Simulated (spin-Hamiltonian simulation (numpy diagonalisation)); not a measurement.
# Simulated EPR of a silicon-centred radical

The curve is the simulated first-derivative EPR signal of a silicon-centred radical in a powder at 9.3 GHz. The parameters are chosen ones, not those of a real sample.

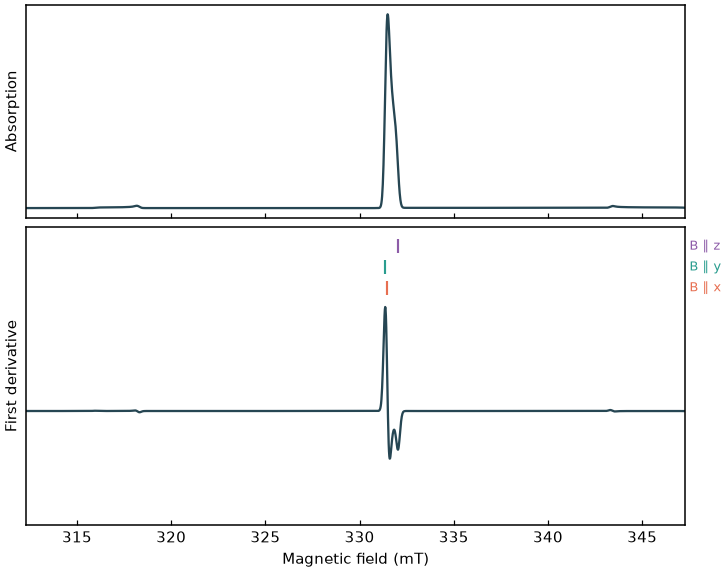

Parameters: spin S = 1/2; g = 2.0046, 2.0052 and 2.0011 along x, y and z; A⊥(²⁹Si) = −703 MHz and A∥(²⁹Si) = −875 MHz for the 4.7 % of Si atoms that are ²⁹Si; line width 0.2 mT from peak to peak.

The marks above the curve show where single crystallites absorb with the field along the named axis, hyperfine splitting left out. The main signal is spread out because g depends on direction. It starts near 331.4 mT, where crystallites with the axis of largest g (2.0052) along the field absorb, and ends near 332.0 mT (g = 2.0011). Only 4.7 % of Si atoms are ²⁹Si, so its hyperfine splitting of 25 to 31 mT shows in weak satellites beside a strong signal from atoms without a nuclear spin.
